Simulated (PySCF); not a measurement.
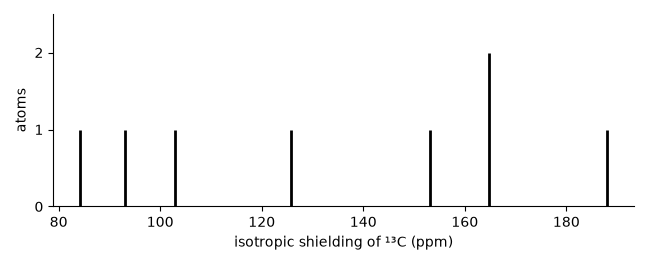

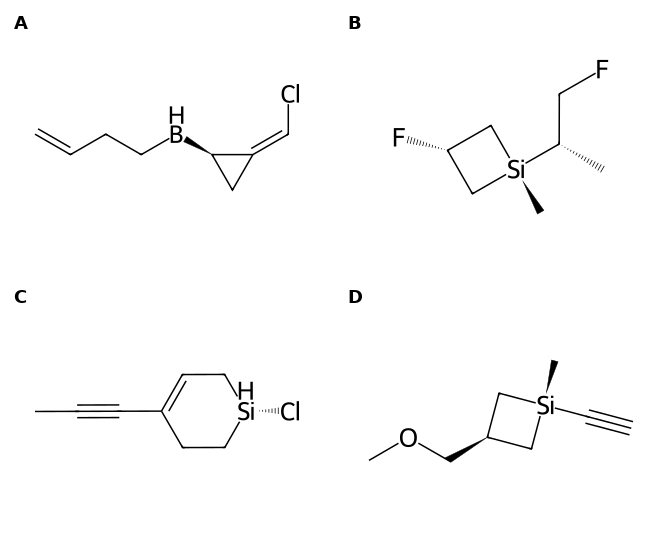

The sticks are computed shieldings of one of the molecules, for one fixed geometry (GFN2-xTB) with near-equal lines merged to their mean. Low shielding means a high chemical shift. Method: GIAO PBE0/pcSseg-1 NMR shielding, non-relativistic, gas phase (PySCF 2.14.0).

**Which molecule gives this pattern?**

D, `C#C[Si@]1(C)C[C@@H](COC)C1`. Its 8 C atoms give lines at 84.1, 93.1, 102.9, 125.9, 153.1, 164.7 (2 atoms), 188.1 ppm.

The geometry is semi-empirical. Around B, Si such bond lengths and angles can be off by a tenth of an ångström or more and by several degrees, and values that hang on the shape move with them.

Timing: 4 timed runs behind this (PBE0/pcSseg-1 NMR shielding; inputs of 21 to 24 atoms) took 1.8 to 2.9 min of wall time each, on one thread of Intel Xeon at 2.5 GHz or Intel Xeon at 2.7 GHz. The hosts were shared with other jobs, which can slow a run.
